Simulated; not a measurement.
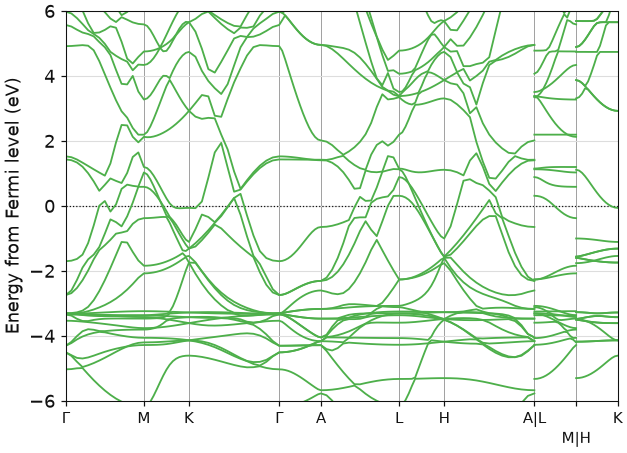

What does this figure show?

Band structure of SiAg2As2, space group P6/mmm, 5 atoms in the cell. DFT PBE, scalar-relativistic, plane waves, PAW, no spin polarisation, 9×9×6 k mesh, 420 eV cutoff. Energies are counted from the Fermi level.

A metal: bands cross the Fermi level along this path. Bands cross the Fermi level on Γ–M, M–K, K–Γ, A–L, L–H, H–A, L–M and H–K, and not on Γ–A. At M the nearest levels lie 0.38 eV below and 0.58 eV above the Fermi level.

The structure is an invented one, so it need not be a known or stable phase.

Timing: the PBE single point behind this (5 atoms in its input) took 51 s (wall time) on one thread of Intel Xeon 6975P-C (Granite Rapids), with a peak memory of 0.8 GiB. The host was shared, and the program was a development build.
